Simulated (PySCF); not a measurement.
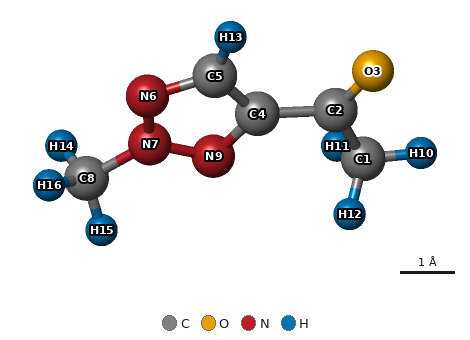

**Figure 1.** The structure as given in the input (ball-and-stick view, seen at a tilt; atoms are numbered from 1 in the order of the input). Bond lengths as drawn: C–C 1.41 to 1.50 Å, C–H 1.07 to 1.09 Å, C–N 1.32 to 1.43 Å, C–O 1.21 Å and N–N 1.30 to 1.31 Å.

## Spin–spin coupling calculation of C$_{5}$H$_{7}$N$_{3}$O

The run: spin–spin coupling calculation of C$_{5}$H$_{7}$N$_{3}$O. Method and program: revPBE/MINI indirect spin-spin coupling, non-relativistic, gas phase (PySCF 2.14.0).

Some settings of this run were made unusual or wrong on purpose. The geometry comes from this level: GFN2-xTB. Figures and captions count atoms from 1; the log counts them from 0 in places.

## Input file
```
{"job": {"kind": "j", "xc": "revPBE", "basis": "MINI", "scf": {"conv": 1e-15, "max_cycle": 88}}, "charge": 0, "multiplicity": 1}
C     -2.310804    -1.099945     0.689584
C     -2.004174     0.274782     0.161790
O     -2.844440     1.123313    -0.033258
C     -0.582941     0.522204    -0.109462
C      0.032299     1.687173    -0.607228
N      1.329477     1.456671    -0.698777
N      1.481401     0.219845    -0.279336
C      2.765085    -0.408369    -0.208797
N      0.384977    -0.380520     0.082820
H     -3.377490    -1.201518     0.868370
H     -1.757658    -1.265286     1.611103
H     -1.978505    -1.843771    -0.030838
H     -0.408515     2.620414    -0.885642
H      3.247271    -0.181173     0.744216
H      2.631776    -1.484514    -0.296334
H      3.384643    -0.030362    -1.019621
```

The first line tells a small driver script what to run in PySCF; the rest is the geometry in Å.

Machine: 1 CPU thread, shared host.

Command:
```bash
OMP_NUM_THREADS=1 python <driver script> task.json out
```

## What the program printed
```
final grid: 137832 points
cycle   1  E = -430.4840885562  dE =  2.033e+00  |g| = 7.131e-01  |ddm| = 6.658e+00
cycle   2  E = -427.3914695740  dE =  3.093e+00  |g| = 2.342e+00  |ddm| = 4.861e+00
cycle   3  E = -428.8624891286  dE = -1.471e+00  |g| = 1.578e+00  |ddm| = 5.483e+00
cycle   4  E = -430.6397631703  dE = -1.777e+00  |g| = 2.366e-01  |ddm| = 3.932e+00
cycle   5  E = -430.6352707076  dE =  4.492e-03  |g| = 2.622e-01  |ddm| = 6.885e-01
cycle   6  E = -430.6562278315  dE = -2.096e-02  |g| = 4.055e-02  |ddm| = 3.900e-01
cycle   7  E = -430.6565799089  dE = -3.521e-04  |g| = 2.931e-02  |ddm| = 7.784e-02
cycle   8  E = -430.6568083026  dE = -2.284e-04  |g| = 1.442e-02  |ddm| = 5.444e-02
cycle   9  E = -430.6568748327  dE = -6.653e-05  |g| = 3.307e-03  |ddm| = 2.685e-02
cycle  10  E = -430.6568783159  dE = -3.483e-06  |g| = 7.871e-04  |ddm| = 7.349e-03
cycle  11  E = -430.6568785300  dE = -2.142e-07  |g| = 2.465e-04  |ddm| = 1.782e-03
cycle  12  E = -430.6568785491  dE = -1.904e-08  |g| = 4.253e-05  |ddm| = 4.436e-04
cycle  13  E = -430.6568785492  dE = -1.664e-10  |g| = 3.929e-05  |ddm| = 1.229e-04
cycle  14  E = -430.6568785497  dE = -4.416e-10  |g| = 1.105e-05  |ddm| = 6.199e-05
cycle  15  E = -430.6568785497  dE = -3.843e-11  |g| = 4.137e-06  |ddm| = 2.260e-05
cycle  16  E = -430.6568785497  dE = -2.615e-12  |g| = 1.309e-06  |ddm| = 7.567e-06
cycle  17  E = -430.6568785497  dE =  1.251e-12  |g| = 4.301e-07  |ddm| = 2.538e-06
cycle  18  E = -430.6568785497  dE =  3.411e-13  |g| = 1.944e-07  |ddm| = 8.486e-07
cycle  19  E = -430.6568785497  dE = -1.819e-12  |g| = 4.819e-08  |ddm| = 3.660e-07
cycle  20  E = -430.6568785497  dE =  6.821e-13  |g| = 2.256e-08  |ddm| = 1.122e-07
cycle  21  E = -430.6568785497  dE = -2.501e-12  |g| = 6.445e-09  |ddm| = 3.184e-08
cycle  22  E = -430.6568785497  dE =  1.819e-12  |g| = 3.387e-09  |ddm| = 7.163e-09
cycle  23  E = -430.6568785497  dE =  1.137e-13  |g| = 3.956e-09  |ddm| = 6.348e-09
cycle  24  E = -430.6568785497  dE =  7.958e-13  |g| = 2.970e-09  |ddm| = 6.756e-09
cycle  25  E = -430.6568785497  dE =  2.274e-13  |g| = 3.672e-09  |ddm| = 5.021e-09
cycle  26  E = -430.6568785497  dE =  1.137e-13  |g| = 1.179e-08  |ddm| = 1.819e-08
cycle  27  E = -430.6568785497  dE =  0.000e+00  |g| = 1.108e-08  |ddm| = 1.925e-08
converged SCF energy = -430.6568785497

Indirect spin-spin couplings (Hz)
  i      j    bonds     total        FC       PSO       DSO        SD
  0 C    9 H    1     70.809    69.751     0.160     0.897         -
  0 C   10 H    1     68.565    67.493     0.127     0.944         -
  0 C   11 H    1     68.467    67.394     0.129     0.945         -
  0 C   12 H    4     -0.290    -0.057     0.044    -0.277         -
  0 C   15 H    6     -0.175    -0.013     0.031    -0.193         -
  1 C    9 H    2     -3.556    -3.393    -0.207     0.044         -
  1 C   10 H    2     -3.668    -3.818     0.019     0.132         -
  1 C   11 H    2     -3.692    -3.848     0.022     0.134         -
  1 C   12 H    3     -0.017     0.128    -0.139    -0.006         -
  1 C   13 H    5     -0.271    -0.131     0.029    -0.169         -
  2 O    9 H    3      1.217     0.171     1.044     0.002         -
  2 O   10 H    3      0.208    -0.766     0.757     0.217         -
  2 O   11 H    3      0.188    -0.773     0.746     0.215         -
  3 C    9 H    3      2.640     2.859     0.079    -0.299         -
  3 C   10 H    3     -0.195    -0.307    -0.078     0.190         -
  3 C   11 H    3     -0.191    -0.301    -0.077     0.188         -
  3 C   12 H    2      1.373     2.349    -0.812    -0.164         -
  3 C   14 H    4     -0.331    -0.017    -0.025    -0.289         -
  4 C   10 H    4     -0.292    -0.124     0.032    -0.200         -
  4 C   11 H    4     -0.297    -0.129     0.032    -0.200         -
  4 C   12 H    1    108.170   106.640     0.182     1.347         -
  4 C   13 H    4     -0.350     0.069    -0.075    -0.344         -
  4 C   14 H    4     -0.174     0.335    -0.093    -0.416         -
  4 C   15 H    4     -0.413    -0.027    -0.044    -0.342         -
  5 N    9 H    5      0.195     0.017     0.058     0.120         -
  5 N   10 H    5      0.168    -0.010     0.087     0.091         -
  5 N   11 H    5      0.167    -0.011     0.087     0.091         -
  5 N   12 H    2     -5.816    -7.115     1.201     0.098         -
  5 N   13 H    3      0.173    -0.050     0.162     0.062         -
  5 N   14 H    3     -1.836    -2.249     0.218     0.195         -
  5 N   15 H    3      0.145     0.072     0.135    -0.063         -
  6 N   12 H    3     -4.513    -4.832     0.097     0.222         -
  6 N   13 H    2      1.435     1.610    -0.130    -0.045         -
  6 N   14 H    2      1.154     1.308    -0.098    -0.056         -
  6 N   15 H    2      1.175     1.337    -0.107    -0.055         -
  7 C    9 H    6     -0.188    -0.002     0.023    -0.208         -
  7 C   12 H    4     -0.563    -0.131    -0.006    -0.426         -
  7 C   13 H    1     73.531    72.676    -0.082     0.937         -
  7 C   14 H    1     72.847    71.980    -0.081     0.948         -
  7 C   15 H    1     73.010    72.146    -0.079     0.942         -
  8 N    9 H    4     -0.274    -0.333    -0.030     0.089         -
  8 N   12 H    3      0.767     0.164     0.381     0.222         -
  8 N   13 H    3      0.081    -0.176     0.186     0.071         -
  8 N   14 H    3      0.151     0.067     0.164    -0.081         -
  8 N   15 H    3     -1.600    -2.013     0.231     0.183         -
  9 H   10 H    2     -8.296    -6.916     0.703    -2.083         -
  9 H   11 H    2     -8.316    -6.940     0.703    -2.079         -
  9 H   12 H    5     -0.839    -0.017     0.196    -1.019         -
  9 H   13 H    7     -0.583    -0.007     0.134    -0.710         -
  9 H   14 H    7     -0.464    -0.004     0.107    -0.567         -
  9 H   15 H    7     -0.689    -0.003     0.164    -0.849         -
 10 H   11 H    2     -9.590    -8.520     0.655    -1.725         -
 10 H   12 H    5     -0.811     0.023     0.207    -1.040         -
 10 H   15 H    7     -0.582     0.006     0.135    -0.723         -
 11 H   12 H    5     -0.805     0.024     0.205    -1.035         -
 11 H   13 H    7     -0.418    -0.014     0.086    -0.490         -
 11 H   14 H    7      0.216     0.000    -0.080     0.296         -
 11 H   15 H    7     -0.464    -0.013     0.092    -0.543         -
 12 H   13 H    5     -1.242    -0.109     0.161    -1.295         -
 12 H   14 H    5     -1.186     0.164     0.212    -1.562         -
 12 H   15 H    5     -0.949     0.084     0.128    -1.160         -
 13 H   14 H    2     -8.677    -7.299     0.599    -1.977         -
 13 H   15 H    2     -8.714    -7.344     0.601    -1.972         -
 14 H   15 H    2     -8.647    -7.150     0.597    -2.094         -
```

## What the run reported

```tsv
quantity	value
outcome	converged
total energy	−430.656879 hartree
HOMO	−6.93 eV
LUMO	−3.92 eV
dipole moment	3.34 D
wall time	13 s
peak memory	0.47 GiB
```

## Diagnosis

Some settings of this run were drawn to be unusual or wrong. It converged; results that depend on the unusual settings are not reference values.

Hardware: one thread of Arm Neoverse V2. The machine was shared with other jobs.
